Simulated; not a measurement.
Input

```
crystal:
  periodic: [false, false, false]
  atoms:
    - {symbol: F, position_ang: [0.046811, 0.038951, 1.354191]}
    - {symbol: C, position_ang: [0.050751, -0.108160, 0.041611]}
    - {symbol: F, position_ang: [-0.694104, -1.152834, -0.272027]}
    - {symbol: F, position_ang: [1.289425, -0.333024, -0.357952]}
    - {symbol: Br, position_ang: [-0.642984, 1.481368, -0.807222]}
basis:
  gaussian: {orbitals: def2-TZVPP}
hamiltonian: {xc: pbe0, dispersion: d4}
output: {orbitals: {seedname: orbitals}}
```

Launched as:

```sh
dft run in.yaml --threads 2 --pin off --events-out ev --progress --plain --max-ram 32768MiB --backend cpu
```

Geometry: PBE0-D4/def2-TZVP.

Level of theory: RKS PBE0-D4/def2-TZVPP.

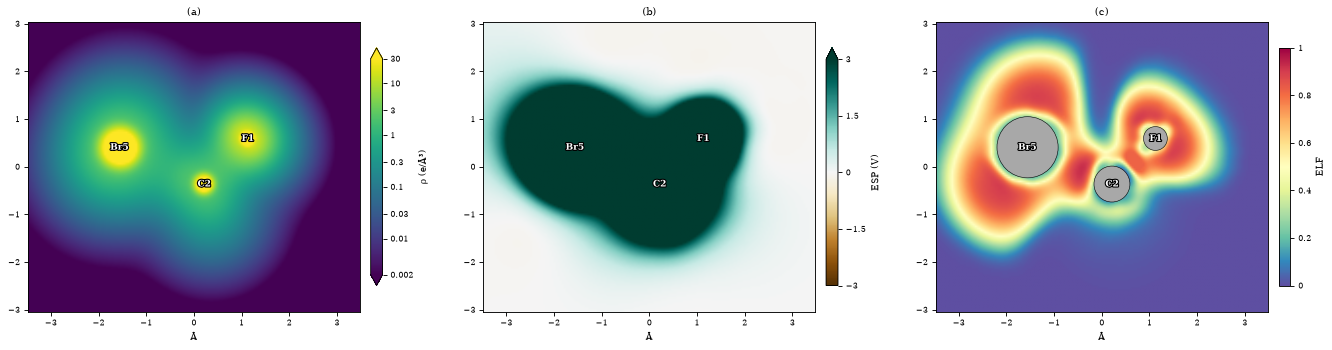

CBrF3 (SMILES FC(F)(F)Br). (a) total electron density; (b) molecular electrostatic potential; (c) electron localisation function on the plane of atoms F1, C2 and Br5. Grey discs cover the atomic cores in the ELF map.

Question: What does the map show?

Answer:
- The plane passes through F, C and Br nuclei.
- C–F (1.32 Å): ρ at the midpoint is about 2.5 e/Å³; the ELF peaks at about 0.80 between the atoms (a shared but strongly polarised pair).
- C–Br (1.93 Å): the density is about 1.1 e/Å³ at the midpoint; the ELF peaks at about 0.90 between the atoms: a shared electron pair.
- The ELF also peaks beside Br5 and F1, away from the bonds: lone-pair regions.
- The potential has no marked negative region in this plane.
